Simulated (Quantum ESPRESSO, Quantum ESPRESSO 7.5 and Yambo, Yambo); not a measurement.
## WSeS (2H monolayer (Janus)): Bethe-Salpeter spectra with Yambo

Wanted: excitons and ε₂ of WSeS (2H monolayer (Janus)), with cost.

Program: Quantum ESPRESSO 7.5 and Yambo 5.3.0. Level of theory: PBE and many-body steps on it, plane waves. Results are calculated unless marked as measured.

**1. The structure**

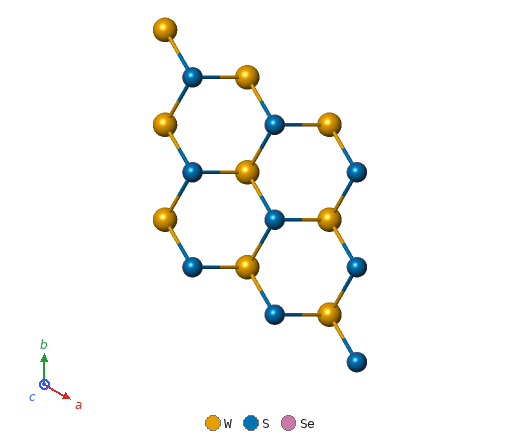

The cell as given, from above (tungsten orange, sulfur blue, selenium pink). 3×3×1 cells are drawn.

The cell holds 3 atoms: 1 W, 1 S and 1 Se. Cell: a = 3.253 Å, b = 3.253 Å, c = 16.000 Å, α = 90.0°, β = 90.0°, γ = 120.0°. Vacuum lies along c.

Structure file:

```cif
data_structure
_symmetry_space_group_name_H-M 'P 1'
_symmetry_Int_Tables_number 1
_cell_length_a 3.2528
_cell_length_b 3.2528
_cell_length_c 16.0000
_cell_angle_alpha 90.000
_cell_angle_beta 90.000
_cell_angle_gamma 120.000
_cell_volume 146.61
loop_
_atom_site_label
_atom_site_type_symbol
_atom_site_fract_x
_atom_site_fract_y
_atom_site_fract_z
_atom_site_occupancy
W1 W 0.33333 0.66667 0.50369 1
S2 S 0.66667 0.33333 0.59975 1
Se3 Se 0.66667 0.33333 0.39656 1
```

The structure was relaxed with PBE. The runs that relaxed it are not among those shown. Spin-orbit coupling is left out unless a step names it.

**2. Empty states on the mesh, 6×6×1 mesh, 90 bands**

This step: Quantum ESPRESSO 7.5; DFT, PBE, plane waves, norm-conserving pseudopotentials.

The sums over transitions need many empty states on a uniform mesh; this step solves for them.

Input file pw.in:

```
&control
  calculation = 'nscf'
  prefix = 'x'
  outdir = 'o'
  pseudo_dir = 'pseudo'
/
&system
  ibrav = 0
  nat = 3
  ntyp = 3
  ecutwfc = 104.0
  nbnd = 90
  force_symmorphic = .true.
/
&electrons
  conv_thr = 1e-9
  electron_maxstep = 80
  diago_full_acc = .true.
  diago_thr_init = 5e-6
/
ATOMIC_SPECIES
  W 183.84 W.upf
  S 32.06 S.upf
  Se 78.971 Se.upf
CELL_PARAMETERS angstrom
  3.2527569928 -0.0000000002 0.0000000000
  -1.6263784962 2.8169701882 0.0000000000
  0.0000000000 0.0000000000 16.0000000000
ATOMIC_POSITIONS crystal
  W 0.3333333333 0.6666666667 0.5036943761
  S 0.6666666667 0.3333333333 0.5997470184
  Se 0.6666666667 0.3333333333 0.3965586055
K_POINTS automatic
  6 6 1 0 0 0
```

Started as:

```
OMP_NUM_THREADS=1 mpirun -n 4 pw.x -nk 4 -in pw.in > pw.out
```

Log:

```text
Program PWSCF v.7.5 starts

     This program is part of the open-source Quantum ESPRESSO suite
     for quantum simulation of materials; please cite
         "P. Giannozzi et al., J. Phys.:Condens. Matter 21 395502 (2009);
         "P. Giannozzi et al., J. Phys.:Condens. Matter 29 465901 (2017);
         "P. Giannozzi et al., J. Chem. Phys. 152 154105 (2020);
     in publications or presentations arising from this work. More details at

     Atomic positions and unit cell read from directory:
     o/x.save/

     Message from routine setup:
[...]
-206.3350-145.8337-145.8337-145.7891 -72.5156 -46.0289 -46.0250 -45.9916
[...]
29.4069  29.5719  29.6952  30.4733  30.5514  30.9267  31.3238  32.1047
    32.1913  32.5606  33.3258  33.3454  33.9997  34.0631  34.0933  34.4371
    34.6096  35.1564

          k =-0.0000-0.5774 0.0000 ( 17688 PWs)   bands (ev):

     [... further k-points ...]

     highest occupied, lowest unoccupied level (ev):     1.5289    3.2242

     XML data file, pseudopotentials, collected wavefunctions

=------------------------------------------------------------------------------=
   JOB DONE.
=------------------------------------------------------------------------------=
```

Wall time 24 s (4 MPI ranks of Arm Neoverse V2, shared host); peak memory 0.93 GiB.

This step gave:

| Property | Result |
| --- | --- |
| gap | 1.695 eV |
| k of the valence top | 0.3333, 0.3333, 0 |
| k of the conduction bottom | 0.3333, 0.3333, 0 |
| least direct gap | 1.695 eV |
| k points computed | 7 |
| lowest point of the top converged band, above the valence top | 31.41 eV |

On this mesh the gap is 1.695 eV.

The density comes from a self-consistent run that is not shown.

**3. Conversion and set-up**

This step: Yambo 5.3.0; conversion and set-up on PBE, plane waves, norm-conserving pseudopotentials.

The states are converted to the many-body program's format and the q mesh is built.

Started as:

```
(cd o/x.save; p2y > p2y.log; mv SAVE ../..); yambo > setup.log
```

Log:

```text
 Yambo, version 5.3.0

 [02] CORE Variables Setup
 =========================

  [02.01] Unit cells
  ==================

  Cell kind             :  HCP
  Atoms in the cell     :  W  S  Se
  number of W  atoms    :  1
  number of S  atoms    :  1
  number of Se atoms    :  1

  List of atomic masses
  Mass of W     :  183.8400
  Mass of S     :  32.06000
  Mass of Se    :  78.97100

  List of atomic coordinates    : [cc]
  W1       : -0.55377E-10   3.5489       15.230      order 1
  S1       :   3.07341   1.77443  18.13372  order 2
[...]
BZ  Q-points                                      :   36

 K/Q-points units:
 rlu = crystal or reduced units; cc = cartesian coordinates; iku = interal k-units

 Q [1]          [rlu]:  0.000000  0.000000  0.000000
 Q [2]          [rlu]:  0.29565E-16  0.16667       0.0000
 Q [3]          [rlu]:  0.59129E-16  0.33333       0.0000
 Q [4]          [rlu]: -0.88694E-16 -0.50000       0.0000
 Q [5]          [rlu]:  0.166667  0.166667  0.000000
 Q [6]          [rlu]:  0.166667  0.333333  0.000000
 Q [7]          [rlu]:  0.333333  0.333333  0.000000

  [03.01] X indexes
  =================

   [03.01.01] Sigma indexes
   ========================

 [06] Game Over & Game summary
```

**4. Screening and self-energy, 6×6×1 mesh, 90 bands, screening to 108.8 eV**

Now the one-shot GW correction: screening in the RPA, then the self-energy of the levels asked for.

This step: G0W0 on PBE, plane waves, norm-conserving pseudopotentials.

Input file gw1.in:

```
HF_and_locXC
gw0
dyson
ppa
em1d
rim_cut
rim_w
RandQpts= 3000000
RandGvec= 100 RL
CUTGeo= "slab z"
RandGvecW= 9 RL
EXXRLvcs= 104 Ry
VXCRLvcs= 416 Ry
Chimod= "HARTREE"
% BndsRnXp
 1 | 90 |
%
NGsBlkXp= 8 Ry
% LongDrXp
 1 | 1 | 0 |
%
% GbndRnge
 1 | 90 |
%
DysSolver= "n"
ExtendOut
PPAPntXp= 27.21138 eV
% QPkrange
 7 | 7 | 21 | 24 |
 1 | 1 | 21 | 24 |
%
```

Started as:

```
OMP_NUM_THREADS=2 mpirun -n 2 yambo -F gw1.in -J gw1 -C gw1 > gw1.log
```

Log:

```text
 Yambo, version 5.3.0

 [02] CORE Variables Setup
 =========================

  [... cell, symmetries and grids as in the set-up ...]

  [02.05] Energies & Occupations
  ==============================

  [X] === General ===
  [X] Electronic Temperature                        :  0.000000  0.000000 [eV K]
  [X] Bosonic    Temperature                        :  0.000000  0.000000 [eV K]
  [X] Finite Temperature mode                       : no
  [X] El. density                                   :  0.30012E+24 [cm-3]
[...]
QP @ state[ 1 ] b range                          :  21  24
  QP @ state[ 2 ] K range                          :   7   7
  QP @ state[ 2 ] b range                          :  21  24
  GF energies kind                                 : Perdew, Burke & Ernzerhof(X)+Perdew, Burke & Ernzerhof(C)
  GF WF`s kind                                     : Perdew, Burke & Ernzerhof(X)+Perdew, Burke & Ernzerhof(C)
  Xs energies kind                                 : Perdew, Burke & Ernzerhof(X)+Perdew, Burke & Ernzerhof(C)
  Xs WF`s kind                                     : Perdew, Burke & Ernzerhof(X)+Perdew, Burke & Ernzerhof(C)

 [14] Game Over & Game summary
```

This step gave:

* G0W0 gap on the points computed: 2.668 eV
* starting gap on the mesh: 1.695 eV
* k of the valence top: 0.3333, 0.3333, 0
* k of the conduction bottom: 0.3333, 0.3333, 0
* least direct G0W0 gap on the computed points: 2.668 eV

The gap on the mesh goes from 1.70 eV to 2.67 eV, a correction of +0.97 eV.

The gap opens by 0.973 eV; the next steps shift the empty bands rigidly by 0.973 eV.

**5. Empty states on the mesh, 6×6×1 mesh, 39 bands**

This step: Quantum ESPRESSO 7.5; DFT, PBE, plane waves, norm-conserving pseudopotentials.

pw.in, as its differences from that of step 2:

```diff
@@ -11,3 +11,3 @@
   ecutwfc = 104.0
-  nbnd = 90
+  nbnd = 39
   force_symmorphic = .true.
```

Started as:

```
OMP_NUM_THREADS=1 mpirun -n 4 pw.x -nk 4 -in pw.in > pw.out
```

Log:

```text
[banner, memory and clock lines left out]
Program PWSCF v.7.5 starts

     Atomic positions and unit cell read from directory:
     o/x.save/

     Message from routine setup:
     using ibrav=0 with symmetry is DISCOURAGED, use correct ibrav instead

     G-vector sticks info

     bravais-lattice index     =            0
     lattice parameter (alat)  =       6.1468  a.u.
     unit-cell volume          =     989.3511 (a.u.)^3
     number of atoms/cell      =            3
     number of atomic types    =            3
     number of electrons       =        44.00
[...]
11.2807  12.1145  12.6535  13.2497  13.9241  14.6027  14.6802

          k = 0.0000 0.3849 0.0000 ( 17727 PWs)   bands (ev):

  -206.3350-145.8337-145.8337-145.7891 -72.5156 -46.0289 -46.0250 -45.9916
[...]
-2.9597  -2.7557  -1.3631  -0.4265   0.2147   0.4147   3.8204   3.9542
     5.0208   5.8488   7.6677   8.1571   8.4749   9.1701   9.6363  10.9070
    11.3405  12.5456  12.9039  13.3919  13.6637  14.7071  15.0985

          k =-0.0000-0.5774 0.0000 ( 17688 PWs)   bands (ev):

     [... further k-points ...]

     highest occupied, lowest unoccupied level (ev):     1.5289    3.2242

     XML data file, pseudopotentials, collected wavefunctions
```

Wall time 7.5 s (4 MPI ranks); peak memory 0.66 GiB.

This step gave:

```yaml
gap: 1.695 eV
k_of_the_valence_top: 0.3333, 0.3333, 0
k_of_the_conduction_bottom: 0.3333, 0.3333, 0
least_direct_gap: 1.695 eV
k_points_computed: 7
lowest_point_of_the_top_converged_band_above_the_valence_top: 12.25 eV
```

On this mesh the gap is 1.695 eV.

**6. Conversion and set-up**

This step: Yambo 5.3.0; conversion and set-up on PBE, plane waves, norm-conserving pseudopotentials.

Started as:

```
(cd o/x.save; p2y > p2y.log; mv SAVE ../..); yambo > setup.log
```

Log:

```text
 Yambo, version 5.3.0

 [02] CORE Variables Setup
 =========================

  [02.01] Unit cells
  ==================

  Cell kind             :  HCP
  Atoms in the cell     :  W  S  Se
  number of W  atoms    :  1
  number of S  atoms    :  1
  number of Se atoms    :  1

  List of atomic masses
  Mass of W     :  183.8400
  Mass of S     :  32.06000
  Mass of Se    :  78.97100

  List of atomic coordinates    : [cc]
  W1       : -0.55377E-10   3.5489       15.230      order 1
  S1       :   3.07341   1.77443  18.13372  order 2
[...]
BZ  Q-points                                      :   36

 K/Q-points units:
 rlu = crystal or reduced units; cc = cartesian coordinates; iku = interal k-units

 Q [1]          [rlu]:  0.000000  0.000000  0.000000
 Q [2]          [rlu]:  0.29565E-16  0.16667       0.0000
 Q [3]          [rlu]:  0.59129E-16  0.33333       0.0000
 Q [4]          [rlu]: -0.88694E-16 -0.50000       0.0000
 Q [5]          [rlu]:  0.166667  0.166667  0.000000
 Q [6]          [rlu]:  0.166667  0.333333  0.000000
 Q [7]          [rlu]:  0.333333  0.333333  0.000000

  [03.01] X indexes
  =================

   [03.01.01] Sigma indexes
   ========================

 [06] Game Over & Game summary
```

[end of part 1 of 5]

[Paths, hosts, dates, memory and timing lines, banners, echoed tables and standing remarks are left out of the program output.]

[Logs are printed without paths, hosts, clocks, repeated set-up lines and the standing remarks that a program may print on its own settings, such as how far it seeks lower states.]

[Runs of the session that timed out or met a known fault of the program may be left out.]

[Hosts, paths, dates, database ids (printed as entryN), source tags and the programs' standing remarks are cut or masked in the printed files.]
